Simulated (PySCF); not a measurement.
```xyz
12

B    -0.1601    0.7796   -1.2456
F    -1.2938    1.4774   -1.4958
F     0.8106    0.8343   -2.1887
P    -0.5540   -1.1602   -0.6452
B     0.1875   -0.7963    1.2512
F     1.3240   -1.4914    1.4951
F    -0.7794   -0.8556    2.1984
P     0.5730    1.1465    0.6544
H     0.1098   -2.1732   -1.3768
H    -1.9103   -1.5597   -0.7080
H     1.9219    1.5673    0.7313
H    -0.1136    2.1484    1.3809
```

Geometry: PBE0-D3(BJ)/def2-SVP.

All numbers below come from PySCF, CAM-B3LYP/def2-SVPD, SCF density, gas phase.

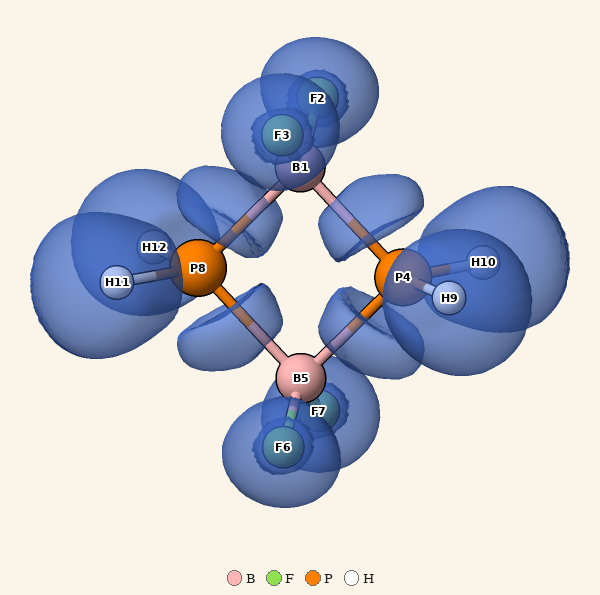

B2F4H4P2. Isosurface of the ELF at 0.75 (blue), seen at a tilt. Core shells and regions of very low density are left out.

### What do the ELF domains correspond to?

The ELF exceeds this value in four regions between bonded B–P atoms (shared pairs), four regions around hydrogen nuclei and four regions on F in which the atom's valence shell and bonds are merged.

Values along some short contacts:
B–F (1.35 Å): the ELF peaks at about 0.85 between the atoms: a shared but strongly polarised pair. B–P (2.07 Å): the ELF peaks at about 1 between the atoms (localised, covalent bonding).

The TDDFT CAM-B3LYP/def2-SVPD run behind this (12 atoms in its input) took 5.5 min of wall time on one thread of Intel Xeon at 2.5 GHz, with a peak memory of 1.2 GiB. The host was shared with other jobs, which can slow a run.
